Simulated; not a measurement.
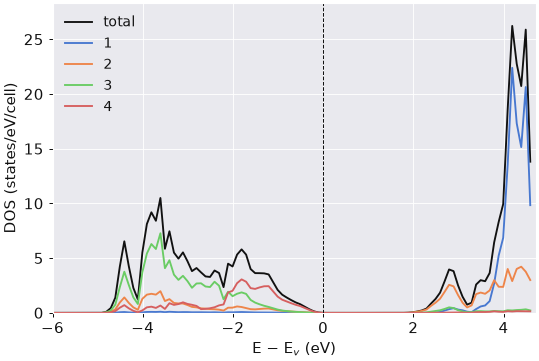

Density of states. Energies are counted from the top of the valence band. The partial curves are projected on Löwdin-orthogonalised atomic shells.

Calculation on Gd₂SeO₂, space group P-3m1, 5 atoms in the cell, Ce2O2S type.

DFT PBE+U, spin-orbit coupling, plane waves, PAW, Ueff = 6 eV on Gd f, 6×6×4 k mesh, 420 eV cutoff.

Assign each number in the legend. The candidates: Gd 4f, Gd 5d, O 2p, Se 4p.

1 is Gd 4f; 2 is Gd 5d; 3 is O 2p; 4 is Se 4p.

Is there a gap at the Fermi level, and how wide?

There is a gap; over the k points computed it is 1.79 eV.

The run is magnetic, with a net spin moment of 13.9 μB a cell, so time reversal doesn't pair the spinor levels.

Run time: the PBE+U single point with spin-orbit coupling behind this (5 atoms in its input) took 29 s of wall time on 4 threads of Arm Neoverse V1, with a peak memory of 1.4 GiB. The host was shared with other jobs. The program was a development build.
